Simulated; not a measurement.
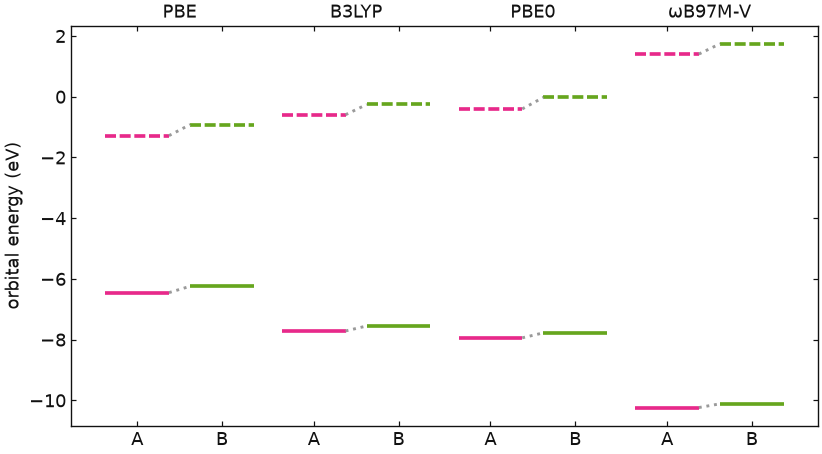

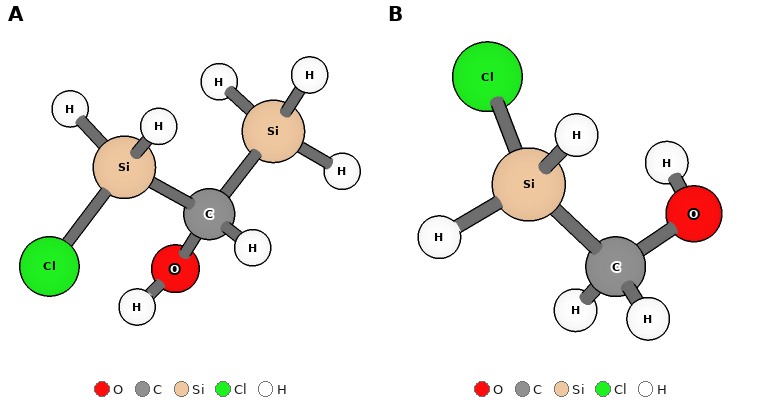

One change: A, CH₇ClOSi₂ (SMILES O[C@@H]([SiH3])[SiH2]Cl), becomes B, CH₅ClOSi (SMILES OC[SiH2]Cl). SiH₃ on C is replaced by H. HOMO (solid) and LUMO (dashed) computed in def2-TZVPP at PBE0-D4/def2-TZVP geometries, both minima by their frequencies, gas phase. Empty levels above zero depend strongly on the basis.

### What does the change do to HOMO and LUMO?

PBE: the HOMO rises by 0.21 eV, the LUMO rises by 0.37 eV, and the separation goes from 5.17 to 5.33 eV. B3LYP: the HOMO rises by 0.16 eV, the LUMO rises by 0.34 eV, and the separation goes from 7.12 to 7.30 eV. PBE0: the HOMO rises by 0.16 eV, the LUMO rises by 0.38 eV, and the separation goes from 7.54 to 7.76 eV. ωB97M-V: the HOMO rises by 0.12 eV, the LUMO rises by 0.34 eV, and the separation goes from 11.64 to 11.86 eV.

### Do the functionals agree on the effect?

They agree on the direction for both levels; the HOMO shift lies between 0.12 and 0.21 eV and the LUMO shift between 0.34 and 0.38 eV, while the separations themselves differ by up to 6.5 eV between functionals.

Known limits of this run: one conformer of each flexible molecule.
